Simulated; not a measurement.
**Abstraction of Br: C3H5Br + InH2 → C3H5 + InH2Br**

Species: C3H5Br (allyl bromide) `C=CCBr`, singlet; InH2 `[InH2]`, doublet; C3H5 `[CH2]C=C`, doublet; InH2Br `[Br][InH2]`, singlet. A radical takes Br: the energy is the difference in strength between the C–Br bond broken and the In–Br bond made.

Shapes, held fixed at every level: PBE0-D4/def2-TZVP. Flexible molecules stand in one conformer, not always the lowest. Programs: an electronic-structure code. The zero-point and thermal change to 298 K, harmonic and unscaled (PBE0-D4/def2-TZVP), is -3.8 kJ/mol.

```json
{"level": "HF/def2-TZVPP", "kind": "Hartree–Fock", "ΔH(298 K) (kJ/mol)": "-181.3", "core time (sum over the molecules)": "–"}
{"level": "PBE-D4/def2-TZVPP", "kind": "GGA", "ΔH(298 K) (kJ/mol)": "-120.7", "core time (sum over the molecules)": "16 s"}
{"level": "B3LYP-D4/def2-TZVPP", "kind": "global hybrid", "ΔH(298 K) (kJ/mol)": "-130.1", "core time (sum over the molecules)": "24 s"}
{"level": "BHLYP-D4/def2-TZVPP", "kind": "global hybrid", "ΔH(298 K) (kJ/mol)": "-146.5", "core time (sum over the molecules)": "20 s"}
{"level": "PBE0-D4/def2-TZVPP", "kind": "global hybrid", "ΔH(298 K) (kJ/mol)": "-130.7", "core time (sum over the molecules)": "18 s"}
{"level": "wB97M-V/def2-TZVPP", "kind": "range-separated hybrid", "ΔH(298 K) (kJ/mol)": "-128.9", "core time (sum over the molecules)": "62 s"}
{"level": "B2PLYP/def2-TZVPP", "kind": "double hybrid", "ΔH(298 K) (kJ/mol)": "-129.5", "core time (sum over the molecules)": "31 s"}
```

B2PLYP/def2-TZVPP gives ΔH(298 K) = -129.5 kJ/mol; the levels span -181.3 to -120.7. The median of the levels is -130.1. No measured value is set beside it here. Spin contamination: C3H5 (⟨S²⟩ up to 0.95). Open shells run unrestricted unless RO is named. For atoms past krypton def2 sets carry core potentials with scalar relativity. Relativity is left out for Br unless named. Correlated rows may include outer-core shells of Br, In, which these sets cover unevenly. Core time is wall time times threads, on shared x86 and Arm servers, and rough.

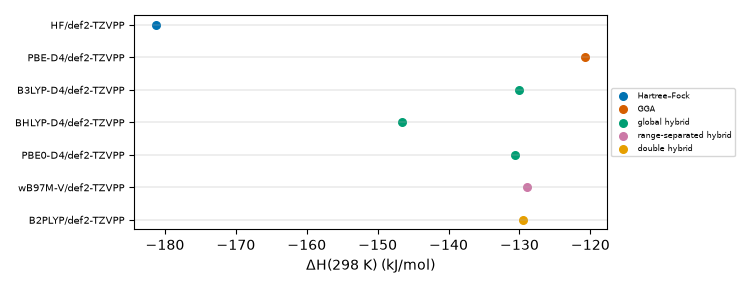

The values of the table, level by level.

Run times: 32 timed runs behind this (inputs of 3 to 9 atoms) took 0.9 to 72 s of wall time each (median 2.5 s), on 2 to 4 threads of Intel Xeon Platinum 8259CL or Intel Xeon Platinum 8488C (where recorded). Of these: PBE-D4/def2-TZVPP single point (4 runs), 0.9 to 2.4 s each; PBE0-D4/def2-TZVPP single point (4 runs), 0.9 to 2.5 s each; BHLYP-D4/def2-TZVPP single point (4 runs), 0.9 to 2.7 s each; B3LYP-D4/def2-TZVPP single point (4 runs), 1.1 to 3.1 s each; wB97M-V/def2-TZVPP single point (4 runs), 3.5 to 9 s each; PBE0-D4/def2-TZVP vibrational analysis (4 runs), 11 to 70 s each. This isn't a like-for-like benchmark. Some hosts were shared, so the times are rough. The program was a development build.
